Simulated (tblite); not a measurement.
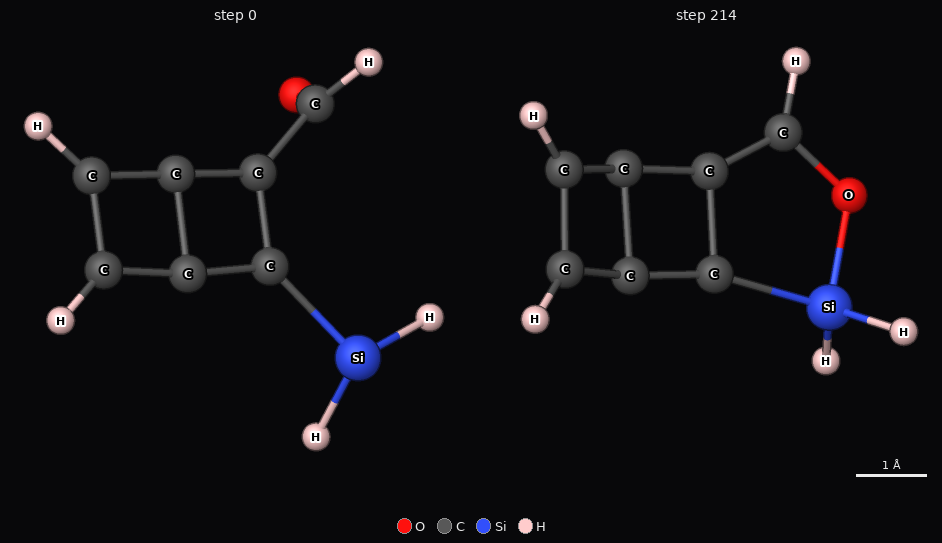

The structure of C$_{7}$H$_{5}$OSi (multiplicity 2) before (left) and after (right) a relaxation, at one scale.

The picture is a ball-and-stick view, seen at a tilt.

The calculation used tblite, GFN2-xTB geometry optimisation, gas phase. 

**Describe what moved and what it gained.**

The energy falls by 72.2 kcal/mol in 214 geometry steps. The atom that moves furthest after the best rigid fit is the O atom (2.02 Å). Largest moves by element: O 2.02 Å, H 1.64 Å, Si 0.92 Å, C 0.49 Å. Among the contacts that change: O–Si 4.265 → 1.687 Å, C–Si 3.729 → 2.589 Å, C–C 1.469 → 1.353 Å, C–C 1.374 → 1.487 Å. New bonds form, among them: O–Si (4.27 → 1.69 Å). Bond angles that change, for instance: C–C–Si 129.4° → 163.7°, C–C–Si 137.2° → 104.0°, C–C–C 178.7° → 158.3°. Among other motions, torsion angles change about C–C by about 95°. Cost: 1.7 s on 1 thread of Arm Neoverse V1, on a shared host.
